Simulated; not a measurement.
System: EuZnO4, space group I4_1/a, 12 atoms in the cell, a structure borrowed from another compound.

Space group I4_1/a:1 (No. 88). a = 5.212 Å, b = 5.212 Å, c = 11.153 Å, α = 90.00°, β = 90.00°, γ = 90.00°
| atom | site | symmetry | x | y | z |
| --- | --- | --- | --- | --- | --- |
| O | 16f | 1 | 0.3550 | 0.2600 | 0.4180 |
| Zn | 4a | -4.. | 0.0000 | 0.0000 | 0.0000 |
| Eu | 4b | -4.. | 0.5000 | 0.5000 | 0.0000 |

Computed with an electronic-structure code: DFT with PBE, PAW plane waves, Ueff = 4.44 eV on Eu f, no spin polarisation, 4×4×3 k mesh, Fermi-Dirac smearing of 0.1 eV.

How will the Eu f shell be filled?

Counting eigenvalues over 0.6 as filled, Eu has 6 filled f states (f⁶); the eigenvalues sum to 6.1. The small eigenvalues come from mixing with neighbours' orbitals.

The open f shell carries no moment in this run, so this isn't likely the ground state. The structure was built from a prototype or by substitution, so it need not be a known phase. The atoms aren't at rest in this cell (largest force 3.9 eV/Å), so the relaxed material can differ. The cell is at 12 GPa in this functional. Spin-orbit coupling is left out, which matters for Eu.

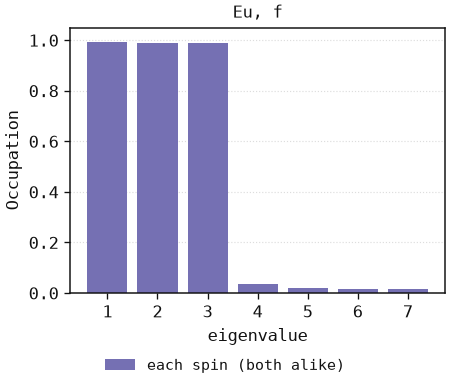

Eigenvalues of the local occupation matrix of the f shell (Löwdin-orthogonalised atomic projectors).

Timing: the run behind this (12 atoms in its input) needed 4.9 min of wall time on one thread (processor not recorded). The program was a development build.
